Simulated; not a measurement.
**CH$_{6}$OSSi: density, localisation and related maps**

| atom | x (Å) | y (Å) | z (Å) |
| --- | --- | --- | --- |
| Si | -0.6828 | 0.1667 | -0.2631 |
| O | 0.6416 | 1.1014 | -1.1024 |
| S | -0.9906 | -0.8827 | -1.9790 |
| H | 0.3140 | 0.3530 | -1.9224 |
| H | -1.6353 | 1.2236 | 0.1565 |
| C | 0.0946 | -0.6007 | 1.2402 |
| H | 1.5458 | 0.9494 | -0.7987 |
| H | 0.9059 | -1.2786 | 0.9658 |
| H | -0.6605 | -1.1897 | 1.7683 |
| H | 0.4673 | 0.1576 | 1.9347 |

A transition-state structure; geometry: PBE0-D4/def2-TZVP.

Level of theory: RKS PBE0-D4/def2-TZVPP.

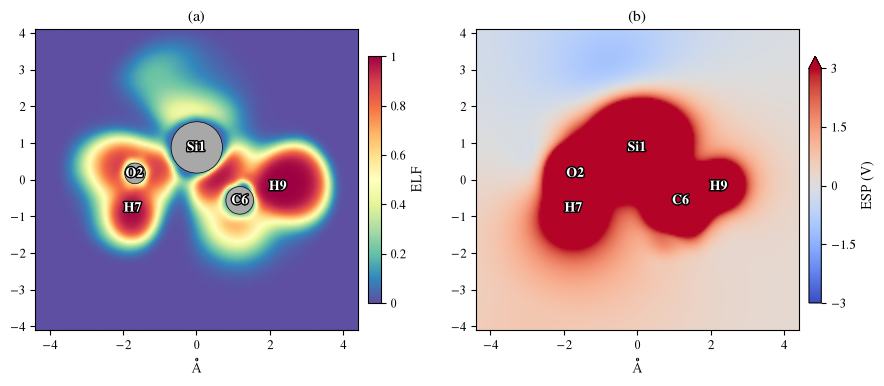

Figure 1. (a) ELF; (b) molecular electrostatic potential on the plane of atoms O2, Si1 and C6. Grey discs cover the atomic cores in the ELF map.

Interpret the plot.

- The section cuts through Si, O, C and H sites.
- Si–O (1.83 Å): the ELF peaks at about 0.90 between the atoms (a polar covalent bond).
- C–Si (1.86 Å): the ELF peaks at about 0.95 between the atoms; a covalent bond.
- O–H (0.97 Å): the ELF climbs to about 1 towards the hydrogen, as it does in any bond to H (an ordinary covalent bond to hydrogen).
- C–H (1.09 Å): the ELF climbs to about 1 towards the hydrogen (an ordinary covalent bond to hydrogen).
- The ELF also peaks beside O2, away from the bonds: lone-pair regions.
- In this plane, outside the dense part of the molecule, the potential is most negative (−1.1 V) near S3, which lies off the plane.

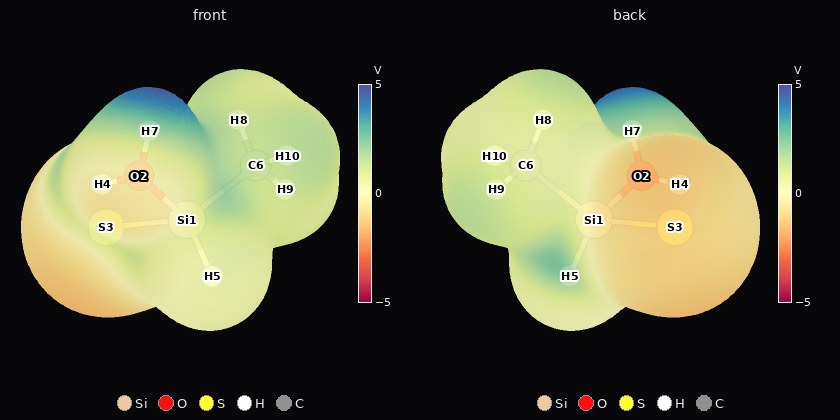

Figure 2. The electrostatic potential painted on the density surface at 0.004 e/bohr³, seen from the front and from behind; the colour scale runs from red (negative) to blue (positive).

Describe the electrostatic potential map.

The most negative region (about −1.5 V, or −35 kcal/mol for a unit charge) lies over S3, the most positive (about +4.5 V, or +104 kcal/mol for a unit charge) over H7.

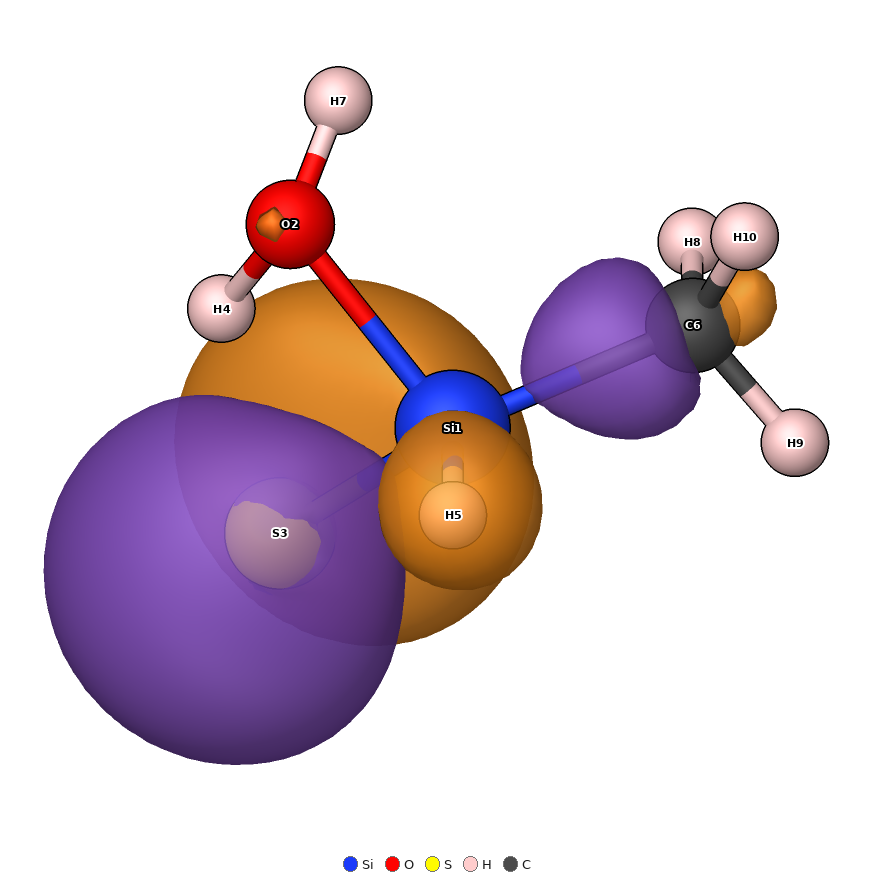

Figure 3. The HOMO at ±0.1 Å⁻³ᐟ² (orange and purple are the two phases), seen across its widest extent.

What is the character of this orbital?

It lies mainly on S3 (about 80 %); largely a lone pair of S3. Its energy is −6.56 eV.

The PBE0-D4/def2-TZVPP run behind this (10 atoms in its input) took 3.5 s (wall time) on 4 threads of Intel Xeon at 2.7 GHz. The command was `dft run in.yaml --threads 4 --pin off --events-out ev --progress --plain --max-ram 9574MiB`. The host was shared with other jobs. The program was a development build.
